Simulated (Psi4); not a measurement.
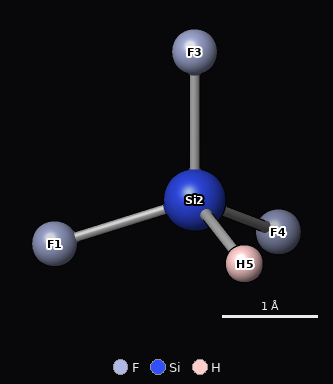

*The structure as given in the input (ball-and-stick view, seen at a tilt; atoms are numbered from 1 in the order of the input).*

Bond lengths as drawn: F–Si 1.57 Å and H–Si 1.46 Å.

**Excited-state calculation of SiHF₃**

System: SiHF₃, SMILES F[SiH](F)F.
Method: TDDFT (PBE0)/def2-TZVP, RKS (Psi4 1.11).

The geometry comes from this level: PBE0-D4/def2-TZVP.

### The input (job.py)
```python
import psi4

psi4.set_memory(1600000000)
psi4.set_num_threads(1)
psi4.set_output_file('psi4.out', False)

m = psi4.geometry("""
0 1
F     -0.447100    -0.082200     1.491300
Si     0.040700     0.001700    -0.001800
F     -0.597100     1.281400    -0.657200
F     -0.495900    -1.263300    -0.767200
H      1.499400     0.062400    -0.065100
symmetry c1
""")

psi4.set_options({
    'basis': 'def2-TZVP',
    'puream': True,
    'scf_type': 'pk',
    'dft_radial_points': 99,
    'dft_spherical_points': 590,
    'save_jk': True,
})

from psi4.driver.procrouting.response.scf_response import tdscf_excitations
energy_value, wavefunction = psi4.energy("pbe0", return_wfn=True)
states = tdscf_excitations(wavefunction, states=2, tda=False)
for k, s in enumerate(states, 1):
    print(f"root {k}: {s['EXCITATION ENERGY'] * 27.211386:.4f} eV  f = {s['OSCILLATOR STRENGTH (LEN)']:.4f}  {s['SYMMETRY']}")
print(f'total energy {energy_value:.8f} hartree = {energy_value * 27.211386:.5f} eV')
```

Run on 1 thread of Intel Xeon (Sapphire Rapids), 64 GiB of memory available, shared host.

Launched with:
```bash
python job.py
```

### Output
```
Psi4 1.11 release

   => Loading Basis Set <=

    Name: DEF2-TZVP
    Role: ORBITAL
    Keyword: BASIS

         ---------------------------------------------------------
                                   SCF
                              RKS Reference
                        1 Threads,   1525 MiB Core
         ---------------------------------------------------------

  ==> Geometry <==

    Molecular point group: c1
    Full point group: C1

    Geometry (in Angstrom), charge = 0, multiplicity = 1:

       Center              X                  Y                   Z               Mass
    ------------   -----------------  -----------------  -----------------  -----------------
         F           -0.137613386828    -0.069320852673     1.477866343133    18.998403162730
         SI           0.350186613172     0.014579147327    -0.015233656867    27.976926534650
         F           -0.287613386828     1.294279147327    -0.670633656867    18.998403162730
         F           -0.186413386828    -1.250420852673    -0.780633656867    18.998403162730
         H            1.808886613172     0.075279147327    -0.078533656867     1.007825032230

  Running in c1 symmetry.

  Rotational constants: A =      0.23792  B =      0.23791  C =      0.13655 [cm^-1]
  Rotational constants: A =   7132.64485  B =   7132.23784  C =   4093.74178 [MHz]
  Nuclear repulsion =  188.407850402666924

  Charge       = 0
  Multiplicity = 1
  Electrons    = 42
  Nalpha       = 21
  Nbeta        = 21

  ==> Algorithm <==

  SCF Algorithm Type is PK.
  DIIS enabled.
  MOM disabled.
  Fractional occupation disabled.
  Guess Type is SAD.
  Energy threshold   = 1.00e-06
  Density threshold  = 1.00e-06
  Integral threshold = 1.00e-12

  ==> Primary Basis <==

  Basis Set: DEF2-TZVP
    Blend: DEF2-TZVP
    Number of shells: 50
    Number of basis functions: 136
    Number of Cartesian functions: 156
    Spherical Harmonics?: true
    Max angular momentum: 3

  ==> DFT Potential <==

   => LibXC <=

    Version 7.1.2

   => Composite Functional: PBE0 <=

    PBE0 Hyb-GGA Exchange-Correlation Functional

    Deriv               =              1
    GGA                 =           TRUE
    Meta                =          FALSE

    Exchange Hybrid     =           TRUE
    MP2 Hybrid          =          FALSE

   => Exchange Functionals <=

    0.7500   Perdew, Burke & Ernzerhof

   => Exact (HF) Exchange <=

    0.2500               HF

   => Correlation Functionals <=

    1.0000   Perdew, Burke & Ernzerhof

   => LibXC Density Thresholds  <==

    XC_HYB_GGA_XC_PBEH:  1.00E-15

   => Molecular Quadrature <=

    Radial Scheme          =       TREUTLER
    Pruning Scheme         =           NONE
    Nuclear Scheme         =       TREUTLER

    Blocking Scheme        =         OCTREE
    BS radius alpha        =              1
    Pruning alpha          =              1
    Radial Points          =             99
    Spherical Points       =            590
    Total Points           =         281362
    Total Blocks           =           2125
    Max Points             =            256
    Max Functions          =            132
    Weights Tolerance      =       1.00E-15

  ==> Integral Setup <==

  Using in-core PK algorithm.
   Calculation information:
      Number of atoms:                   5
      Number of AO shells:              50
      Number of primitives:             93
      Number of atomic orbitals:       156
      Number of basis functions:       136

      Integral cutoff                 1.00e-12
      Number of threads:                 1

  Performing in-core PK
  Using 86797172 doubles for integral storage.
  We computed 697057 shell quartets total.
  Whereas there are 813450 unique shell quartets.

  ==> DiskJK: Disk-Based J/K Matrices <==

    J tasked:                  Yes
    K tasked:                  Yes
    wK tasked:                  No
    Memory [MiB]:             1029
    Schwarz Cutoff:          1E-12

  Cached 14.3% of DFT collocation blocks in 0.110 [GiB].

  Minimum eigenvalue in the overlap matrix is 4.1326857192E-03.
  Reciprocal condition number of the overlap matrix is 8.7155291622E-04.
    Using symmetric orthogonalization.

  ==> Pre-Iterations <==

  SCF Guess: Superposition of Atomic Densities via on-the-fly atomic UHF (no occupation information).

   -------------------------
    Irrep   Nso     Nmo
   -------------------------
     A        136     136
   -------------------------
    Total     136     136
   -------------------------

  ==> Iterations <==

                        Total Energy        Delta E     RMS |[F,P]|

   @RKS iter SAD:  -589.00982061224499   -5.89010e+02   0.00000e+00
   @RKS iter   1:  -589.45979264517666   -4.49972e-01   4.65825e-03 ADIIS/DIIS
   @RKS iter   2:  -589.36389811729293    9.58945e-02   6.32158e-03 ADIIS/DIIS
   @RKS iter   3:  -589.56593832994497   -2.02040e-01   4.62221e-04 ADIIS/DIIS
   @RKS iter   4:  -589.56690847366485   -9.70144e-04   3.61145e-05 DIIS
   @RKS iter   5:  -589.56691615676266   -7.68310e-06   8.62816e-06 DIIS
   @RKS iter   6:  -589.56691669867928   -5.41917e-07   9.37492e-07 DIIS
  Energy and wave function converged.

  ==> Post-Iterations <==

   Electrons on quadrature grid:
      Ntotal   =   41.9999970616 ; deviation = -2.938e-06

    Orbital Energies [Eh]
    ---------------------

    Doubly Occupied:

       1A    -66.349000     2A    -24.793088     3A    -24.793084
       4A    -24.793073     5A     -5.420617     6A     -3.756181
       7A     -3.756181     8A     -3.753203     9A     -1.272417
      10A     -1.245305    11A     -1.245279    12A     -0.622098
      13A     -0.546306    14A     -0.546296    15A     -0.530093
      16A     -0.494819    17A     -0.494811    18A     -0.470441
      19A     -0.470425    20A     -0.453585    21A     -0.412371

    Virtual:

      22A      0.038162    23A      0.038168    24A      0.051361
      25A      0.114731    26A      0.151841    27A      0.209809
      28A      0.209815    29A      0.240961    30A      0.330210
      31A      0.330214    32A      0.348697    33A      0.389716
      34A      0.389728    35A      0.486081    36A      0.558786
      37A      0.590545    38A      0.590548    39A      0.617427
      40A      0.617433    41A      0.650368    42A      0.720340
      43A      0.720344    44A      0.756180    45A      0.918232
      46A      0.918237    47A      0.926111    48A      0.938763
      49A      0.938766    50A      0.989838    51A      0.998639
      52A      0.998692    53A      1.084849    54A      1.084875
      55A      1.139778    56A      1.174644    57A      1.271485
      58A      1.271504    59A      1.351447    60A      1.390443
      61A      1.586987    62A      1.586995    63A      1.821361
      64A      1.821388    65A      1.931237    66A      2.019653
      67A      2.019660    68A      2.145449    69A      2.148901
      70A      2.148931    71A      2.221326    72A      2.477033
      73A      2.493381    74A      2.493407    75A      2.539712
      76A      2.539731    77A      2.553583    78A      2.596120
      79A      2.637483    80A      2.637518    81A      2.736252
      82A      3.268537    83A      3.268542    84A      3.321777
      85A      3.321788    86A      3.333091    87A      3.355866
      88A      3.595913    89A      3.748851    90A      3.748919
      91A      3.973384    92A      4.084615    93A      4.084704
      94A      6.129365    95A      6.265325    96A      6.265450
      97A      6.807256    98A      6.826354    99A      6.826370
     100A      6.844100   101A      6.844105   102A      6.845939
     103A      6.846971   104A      6.846975   105A      6.852380
     106A      6.876582   107A      6.876584   108A      6.884808
     109A      6.900924   110A      6.900927   111A      6.908617
     112A      6.935756   113A      6.935762   114A      6.939749
     115A      6.999513   116A      7.251027   117A      7.251048
     118A      8.253847   119A      8.259144   120A      8.259150
     121A      8.329940   122A      8.329944   123A      8.391249
     124A      8.585325   125A      8.585348   126A      8.603831
     127A      8.630602   128A      8.638082   129A      8.660758
     130A      8.660784   131A      8.865689   132A      8.865733
     133A     11.520780   134A     56.928418   135A     56.993392
     136A     56.993454

    Final Occupation by Irrep:
              A
    DOCC [    21 ]
    NA   [    21 ]
    NB   [    21 ]

  @RKS Final Energy:  -589.56691669867928

   => Energetics <=

    Nuclear Repulsion Energy =            188.4078504026669236
    One-Electron Energy =               -1195.3000175004783614
    Two-Electron Energy =                 457.0362693195646671
    DFT Exchange-Correlation Energy =     -39.7110189204324584
    Empirical Dispersion Energy =           0.0000000000000000
    VV10 Nonlocal Energy =                  0.0000000000000000
    Total Energy =                       -589.5669166986792789

Computation Completed

Properties will be evaluated at   0.000000,   0.000000,   0.000000 [a0]

Properties computed using the SCF density matrix

 Multipole Moments:

 ------------------------------------------------------------------------------------
     Multipole            Electronic (a.u.)      Nuclear  (a.u.)        Total (a.u.)
 ------------------------------------------------------------------------------------

 L = 1.  Multiply by 2.5417464519 to convert [e a0] to [Debye]
 Dipole X            :         -1.7636395            2.2804039            0.5167644
 Dipole Y            :         -0.0733715            0.0949100            0.0215384
 Dipole Z            :          0.0763692           -0.0990473           -0.0226782
 Magnitude           :                                                    0.5177100

 ------------------------------------------------------------------------------------

	total time  =         18 seconds =       0.30 minutes

******************************************************************************************
**********                               WARNING                                **********
**********       The names of excited state variables changed between 1.5       **********
**********     and 1.6. For a quick solution, remove the symmetry specifier     **********
**********   from the variable name. For full details, see 'Notes on Psivars'   **********
**********                        in the documentation.                         **********
******************************************************************************************

         ---------------------------------------------------------
                         TDSCF excitation energies
         ---------------------------------------------------------

  ==> Options <==

     Residual threshold  : 1.0000e-04
     Initial guess       : denominators
     Reference           : RHF
     Solver type         : RPA (Hamiltonian)

  ==> Requested Excitations <==

      2 singlet states with A symmetry

  ==> Seeking the lowest 2 singlet states with A symmetry

                        Generalized Hamiltonian Solver

  ==> Options <==

    Max number of iterations        = 60
    Eigenvector tolerance           = 1.0000e-04
    Max number of expansion vectors = 400

  => Iterations <=
                              Max[D[value]]     Max[|R|]   # vectors
  HamiltonianSolver iter   1:   4.03087e-01  1.58895e-01      8
  HamiltonianSolver iter   2:   6.44802e-03  8.43410e-02     12
  HamiltonianSolver iter   3:   8.95346e-04  3.56987e-02     16
  HamiltonianSolver iter   4:   1.27717e-04  1.59161e-02     20
  HamiltonianSolver iter   5:   1.84970e-05  8.07292e-03     24
  HamiltonianSolver iter   6:   3.79392e-06  3.90051e-03     28
  HamiltonianSolver iter   7:   7.90760e-07  1.75783e-03     32
  HamiltonianSolver iter   8:   1.51581e-07  7.18609e-04     36
  HamiltonianSolver iter   9:   2.41019e-08  3.14809e-04     40
  HamiltonianSolver iter  10:   4.38762e-09  1.28802e-04     44
  HamiltonianSolver iter  11:   6.89541e-10  9.22051e-05     46      Converged

******************************************************************************************
**********                               WARNING                                **********
**********  Length-gauge rotatory strengths are **NOT** gauge-origin invariant  **********
******************************************************************************************

                                    Excitation Energy         Total Energy        Oscillator Strength             Rotatory Strength
     #   Sym: GS->ES (Trans)        au              eV              au          au (length)    au (velocity)    au (length)    au (velocity)
    ---- -------------------- --------------- --------------- --------------- --------------- --------------- --------------- ---------------
     1        A->A (1 A)       0.39559         10.76450       -589.17133       0.1025          0.1015         -0.0000          0.0000
     2        A->A (1 A)       0.39559         10.76466       -589.17132       0.1025          0.1015          0.0000         -0.0000

Contributing excitations and de-excitations
Only contributions with abs(coeff) > 1.00e-01 will be printed:

Excited State    1 (1 A):   0.39559 au   115.18 nm f = 0.1025
  Sums of squares: Xssq =  1.001266e+00; Yssq =  1.266248e-03; Xssq - Yssq =  1.000000e+00
     19a  ->  24a     0.132823 ( 1.764%)
     20a  ->  23a    -0.137799 ( 1.899%)
     21a  ->  22a    -0.975060 (95.074%)

Excited State    2 (1 A):   0.39559 au   115.18 nm f = 0.1025
  Sums of squares: Xssq =  1.001266e+00; Yssq =  1.266066e-03; Xssq - Yssq =  1.000000e+00
     18a  ->  24a     0.132792 ( 1.763%)
     20a  ->  22a     0.137831 ( 1.900%)
     21a  ->  23a    -0.975059 (95.074%)

******************************************************************************************
**********                               WARNING                                **********
**********       The names of excited state variables changed between 1.5       **********
**********     and 1.6. For a quick solution, remove the symmetry specifier     **********
**********   from the variable name. For full details, see 'Notes on Psivars'   **********
**********                        in the documentation.                         **********
******************************************************************************************
```

### Standard output
```
root 1: 10.7645 eV  f = 0.1025  A
root 2: 10.7647 eV  f = 0.1025  A
total energy -589.56691670 hartree = -16042.93294 eV
```

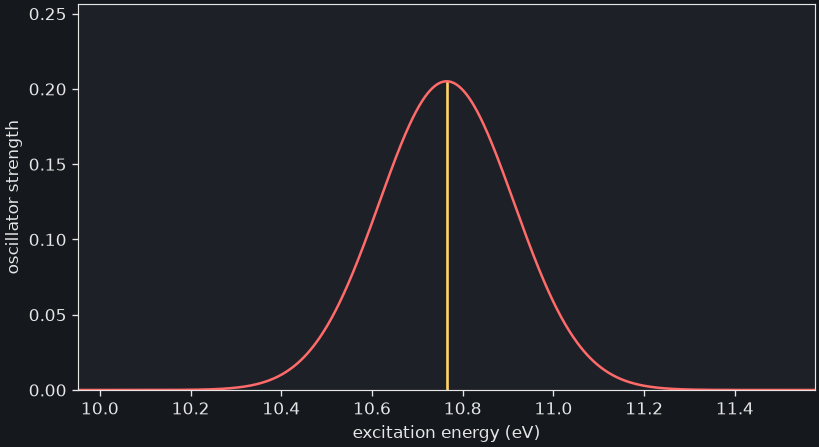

*Computed excitations as sticks (degenerate states added up, dark ones marked on the axis), with a Gaussian envelope of 0.35 eV full width at half maximum, scaled to the tallest.*

Of the 2 states the lowest lies at 10.76 eV (f = 0.103); the strongest line is at 10.76 eV, or 115 nm (f = 0.205, summed over 2 states that lie within 0.004 eV).

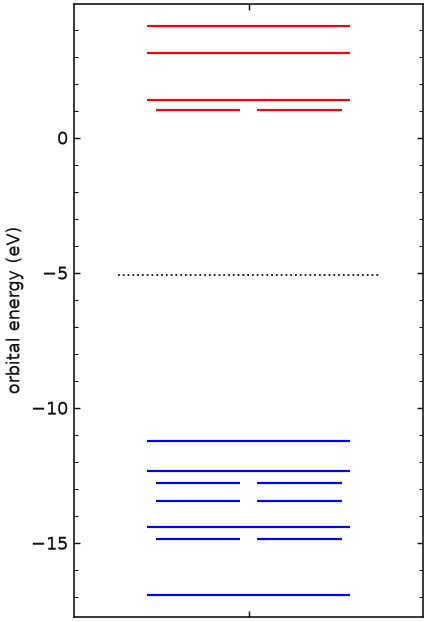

*Orbital energies near the frontier; the dotted line parts filled from empty levels, and levels within 0.02 eV of each other stand side by side.*

Highest filled −11.22 eV, lowest empty 1.04 eV, 12.26 eV apart.

### Key numbers

| quantity | value |
| --- | --- |
| outcome | converged |
| total energy | −589.566917 hartree |
| basis functions | 136 |
| HOMO | −11.22 eV |
| LUMO | 1.04 eV |
| dipole moment | 1.32 D |
| lowest excitation | 10.76 eV |
| wall time | 74 s |
| peak memory | 1 GiB |
